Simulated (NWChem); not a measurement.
**Single-point calculation of H₂O**

The run: single-point calculation of H₂O. Method and program: revPBE/STO-3G, RKS (NWChem 7.3.0).

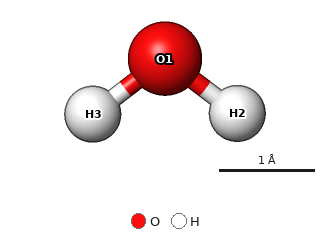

Fig. 1: The input geometry (ball-and-stick view, seen on its broad side; atoms are numbered from 1 in the order of the input).

Input file
```
start h2o
memory total 2200 mb

geometry units angstroms noautosym nocenter noautoz
 O        3.175820       2.341460      -2.398400
 H        3.901860       2.957660      -2.516350
 H        3.592260       1.484480      -2.285090
end

basis spherical bse
 * library STO-3G
end

dft
 xc revpbe cpbe96
 grid fine
 convergence energy 1e-08
 maxiter 100
 mulliken
 noprint "final vectors analysis"
end

task dft energy
```

Hardware: 1 thread of Intel Xeon (Granite Rapids), 16 GiB of memory available, shared host.

Command:
```bash
nwchem h2o.nw > h2o.out
```

What the program printed
```
Northwest Computational Chemistry Package (NWChem) 7.3.0
             --------------------------------------------------------

           Job information
           ---------------

    nwchem branch   = 7.3.0
    use scalapack   = T
    input           = h2o.nw
    prefix          = h2o.
    data base       = ./h2o.db
    status          = startup
    nproc           =        1

           Memory information
           ------------------

    heap     =     72089598 doubles =      550.0 Mbytes
    stack    =     72089595 doubles =      550.0 Mbytes
    global   =    144179200 doubles =     1100.0 Mbytes (distinct from heap & stack)
    total    =    288358393 doubles =     2200.0 Mbytes
    verify   = yes
    hardfail = no

           Directory information
           ---------------------

  0 permanent = .
  0 scratch   = .

                                NWChem Input Module
                                -------------------

 Scaling coordinates for geometry "geometry" by  1.889725989
 (inverse scale =  0.529177249)

                             Geometry "geometry" -> ""
                             -------------------------

 Output coordinates in angstroms (scale by  1.889725989 to convert to a.u.)

  No.       Tag          Charge          X              Y              Z
 ---- ---------------- ---------- -------------- -------------- --------------
    1 O                    8.0000     3.17582000     2.34146000    -2.39840000
    2 H                    1.0000     3.90186000     2.95766000    -2.51635000
    3 H                    1.0000     3.59226000     1.48448000    -2.28509000

      Atomic Mass
      -----------

      O                 15.994910
      H                  1.007825

 Effective nuclear repulsion energy (a.u.)       9.1713232248

            Nuclear Dipole moment (a.u.)
            ----------------------------
        X                 Y               Z
 ---------------- ---------------- ----------------
    62.1732700380    43.7921699087   -45.3319564387

            XYZ format geometry
            -------------------
     3
 geometry
 O                     3.17582000     2.34146000    -2.39840000
 H                     3.90186000     2.95766000    -2.51635000
 H                     3.59226000     1.48448000    -2.28509000

 ==============================================================================
                                internuclear distances
 ------------------------------------------------------------------------------
       center one      |      center two      | atomic units |  angstroms
 ------------------------------------------------------------------------------
    2 H                |   1 O                |     1.81330  |     0.95956
    3 H                |   1 O                |     1.81323  |     0.95952
 ------------------------------------------------------------------------------
                         number of included internuclear distances:          2
 ==============================================================================

 ==============================================================================
                                 internuclear angles
 ------------------------------------------------------------------------------
        center 1       |       center 2       |       center 3       |  degrees
 ------------------------------------------------------------------------------
    2 H                |   1 O                |   3 H                |   105.05
 ------------------------------------------------------------------------------
                            number of included internuclear angles:          1
 ==============================================================================

 Summary of "ao basis" -> "" (spherical)
 ------------------------------------------------------------------------------
       Tag                 Description            Shells   Functions and Types
 ---------------- ------------------------------  ------  ---------------------
 *                           STO-3G                   on all atoms

  pbe96 is a nonlocal functional; adding pw91lda local functional.

                                 NWChem DFT Module
                                 -----------------

                      Basis "ao basis" -> "ao basis" (spherical)
                      -----
  [basis functions not shown]

 Summary of "ao basis" -> "ao basis" (spherical)
 ------------------------------------------------------------------------------
       Tag                 Description            Shells   Functions and Types
 ---------------- ------------------------------  ------  ---------------------
 O                           STO-3G                  3        5   2s1p
 H                           STO-3G                  1        1   1s

 Summary of "ao basis" -> "ao basis" (spherical)
 ------------------------------------------------------------------------------
       Tag                 Description            Shells   Functions and Types
 ---------------- ------------------------------  ------  ---------------------
 O                           STO-3G                  3        5   2s1p
 H                           STO-3G                  1        1   1s

  Caching 1-el integrals
  itol2e modified to match energy
  convergence criterion.
  tol_rho modified to match energy
  convergence criterion.

            General Information
            -------------------
          SCF calculation type: DFT
          Wavefunction type:  closed shell.
          No. of atoms     :     3
          No. of electrons :    10
           Alpha electrons :     5
            Beta electrons :     5
          Charge           :     0
          Spin multiplicity:     1
          Use of symmetry is: off; symmetry adaption is: off
          Maximum number of iterations: 100
          AO basis - number of functions:     7
                     number of shells:     5
          Convergence on energy requested:  1.00D-08
          Convergence on density requested:  1.00D-05
          Convergence on gradient requested:  5.00D-04

              XC Information
              --------------
                        RevPBE Exchange Functional  1.000
            Perdew 1991 LDA Correlation Functional  1.000 local
           PerdewBurkeErnz. Correlation Functional  1.000 non-local

             Grid Information
             ----------------
          Grid used for XC integration:  fine
          Radial quadrature: Mura-Knowles
          Angular quadrature: Lebedev.
          Tag              B.-S. Rad. Rad. Pts. Rad. Cut. Ang. Pts.
          ---              ---------- --------- --------- ---------
          O                   0.60       70           5.0       590
          H                   0.35       60           6.0       590
          Grid pruning is: on
          Number of quadrature shells:   190
          Spatial weights used:  Erf1

          Convergence Information
          -----------------------
          Convergence aids based upon iterative change in
          total energy or number of iterations.
          Levelshifting, if invoked, occurs when the
          HOMO/LUMO gap drops below (HL_TOL):  1.00D-02
          DIIS, if invoked, will attempt to extrapolate
          using up to (NFOCK): 10 stored Fock matrices.

                    Damping( 0%)  Levelshifting(0.5)       DIIS
                  --------------- ------------------- ---------------
          dE  on:    start            ASAP                start
          dE off:    2 iters        100 iters           100 iters

      Screening Tolerance Information
      -------------------------------
          Density screening/tol_rho:  1.00D-11
          AO Gaussian exp screening on grid/accAOfunc:  18
          CD Gaussian exp screening on grid/accCDfunc:  20
          XC Gaussian exp screening on grid/accXCfunc:  20
          Schwarz screening/accCoul:  1.00D-09

      Superposition of Atomic Density Guess
      -------------------------------------

 Sum of atomic energies:         -74.71095595

      Non-variational initial energy
      ------------------------------

 Total energy =     -74.677824
 1-e energy   =    -121.743582
 2-e energy   =      37.894435
 HOMO         =      -0.257946
 LUMO         =       0.501678

   Time after variat. SCF:      0.0

     ---------------------------------------------
      Total Density - Mulliken Population Analysis
     ---------------------------------------------

    Atom       Charge   Shell Charges
 -----------   ------   -------------------------------------------------------
    1 O    8     8.71   2.00  1.81  4.90
    2 H    1     0.65   0.65
    3 H    1     0.65   0.65
   Time prior to 1st pass:      0.0

 Grid_pts file          = ./h2o.gridpts.0
 Record size in doubles =  12289        No. of grid_pts per rec  =   3070
 Max. records in memory =     42        Max. recs in file   = *********

           Memory utilization after 1st SCF pass:
           Heap Space remaining (MW):       38.02            38018198
          Stack Space remaining (MW):       72.09            72089404

   convergence    iter        energy       DeltaE   RMS-Dens  Diis-err    time
 ---------------- ----- ----------------- --------- --------- ---------  ------
 d= 0,ls=0.0,diis     1    -75.2494862894 -8.44D+01  1.55D-01  2.67D-01     0.1
 d= 0,ls=0.0,diis     2    -75.2513060388 -1.82D-03  7.91D-02  2.57D-01     0.1
 d= 0,ls=0.0,diis     3    -75.2942837862 -4.30D-02  2.52D-03  3.86D-04     0.1
 d= 0,ls=0.0,diis     4    -75.2943450392 -6.13D-05  1.64D-04  6.04D-07     0.2
 d= 0,ls=0.0,diis     5    -75.2943451660 -1.27D-07  1.09D-06  4.46D-11     0.2
 d= 0,ls=0.0,diis     6    -75.2943451660 -8.94D-12  8.80D-08  1.42D-13     0.2

         Total DFT energy =      -75.294345166037
      One electron energy =     -122.298790813357
           Coulomb energy =       47.264251747232
    Exchange-Corr. energy =       -9.431129324664
 Nuclear repulsion energy =        9.171323224753

 Numeric. integr. density =       10.000000133083

     Total iterative time =      0.2s

     ---------------------------------------------
      Total Density - Mulliken Population Analysis
     ---------------------------------------------

    Atom       Charge   Shell Charges
 -----------   ------   -------------------------------------------------------
    1 O    8     8.36   2.00  1.86  4.50
    2 H    1     0.82   0.82
    3 H    1     0.82   0.82

     -------------------------------------------
      Total Density - Lowdin Population Analysis
     -------------------------------------------

    Atom       Charge   Shell Charges
 -----------   ------   -------------------------------------------------------
    1 O    8     8.25   2.00  1.70  4.55
    2 H    1     0.88   0.88
    3 H    1     0.88   0.88

 center of mass
 --------------
 x =   6.12224028 y =   4.39925671 z =  -4.53280946

 moments of inertia (a.u.)
 ------------------
           4.094314803216          -0.381128552511           0.137312822651
          -0.381128552511           2.354713743059           0.611283250347
           0.137312822651           0.611283250347           6.256480516676

     Multipole analysis of the density
     ---------------------------------

     L   x y z        total         alpha         beta         nuclear
     -   - - -        -----         -----         ----         -------
     0   0 0 0     -0.000000     -5.000000     -5.000000     10.000000

     1   1 0 0      0.627184    -30.773043    -30.773043     62.173270
     1   0 1 0     -0.132207    -21.962189    -21.962189     43.792170
     1   0 0 1     -0.002543     22.664707     22.664707    -45.331956

     2   2 0 0      3.807861   -192.389652   -192.389652    388.587166
     2   1 1 0      2.070550   -135.310562   -135.310562    272.691675
     2   1 0 1     -2.900271    139.539369    139.539369   -281.979010
     2   0 2 0     -4.483537   -100.108416   -100.108416    195.733295
     2   0 1 1      0.401599     99.763393     99.763393   -199.125187
     2   0 0 2     -4.486480   -105.040315   -105.040315    205.594151

 Task  times  cpu:        0.2s     wall:        0.2s
 Total times  cpu:        0.2s     wall:        0.2s
```

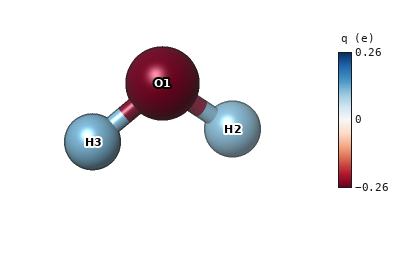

Fig. 2: Löwdin charges, as the colour of each atom (ball-and-stick view, seen at a tilt; atoms are numbered from 1 in the order of the input). By element: O −0.25 and H +0.12 e.

Key numbers

- outcome: converged
- total energy: −75.294345 hartree
- basis functions: 7
- dipole moment: 1.63 D
- wall time: 0.85 s
- peak memory: 0.1 GiB
